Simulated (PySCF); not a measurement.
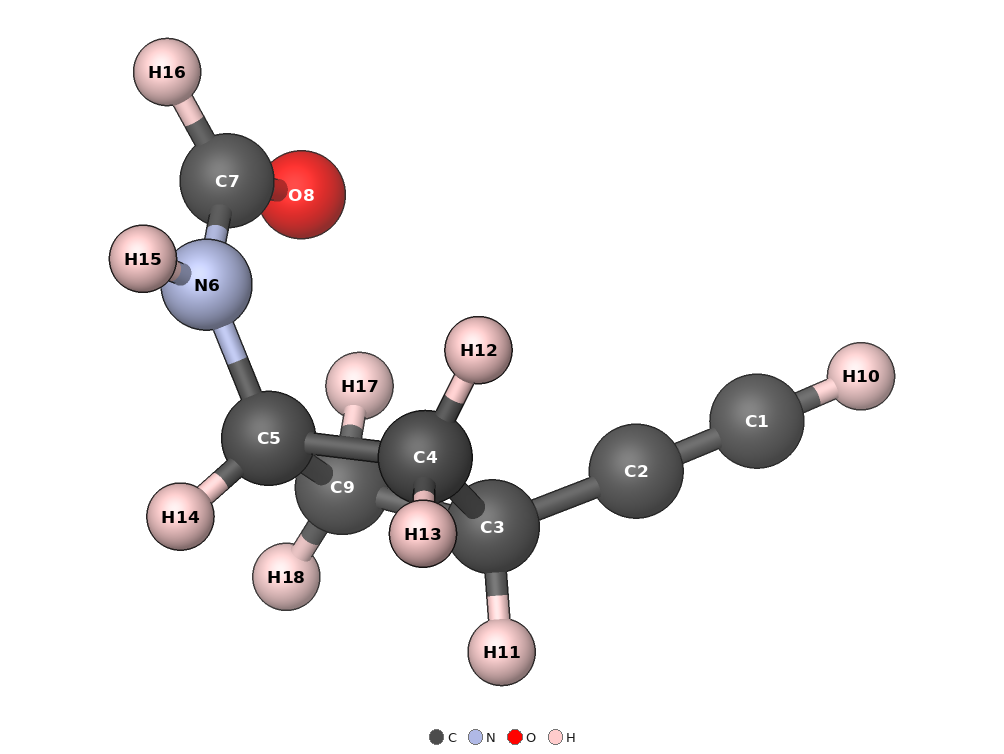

The species has charge +1 and is a spin doublet. The computed structure is the end point of a GFN2-xTB optimisation. No frequency run is at hand to confirm it as a minimum. Level of theory: UKS B3LYP, pcH-1 on C H N O, non-relativistic (PySCF 2.14.0). Fermi-contact and spin-dipolar terms alone, no spin-orbit part.

Which nucleus has the largest dipolar (anisotropic) hyperfine coupling?

17O at O8: principal values −134.1, 63.4, 70.7 MHz.

List the isotropic and dipolar parts for the nuclei with the largest dipolar parts, one of each equivalent set.

```csv
atom,isotope,a_iso (MHz),dipolar part (MHz)
O8,17O,−32.6,"−134.1, 63.4, 70.7"
C9,13C,−3.9,"−18.1, −16.8, 34.9"
C1,13C,9.7,"−17.3, −16.7, 34.0"
H17,1H,110.1,"−16.2, −8.9, 25.1"
C2,13C,−2.9,"−10.9, −5.3, 16.2"
C3,13C,−6.0,"−8.7, −6.9, 15.7"
H10,1H,−16.0,"−8.4, −1.7, 10.1"
H18,1H,−7.0,"−8.1, −1.5, 9.6"
```

The PySCF run behind this (18 atoms in its input) took 2.1 min on one thread of Arm Neoverse V1, with a peak memory of 1.2 GiB. The host was shared with other jobs.
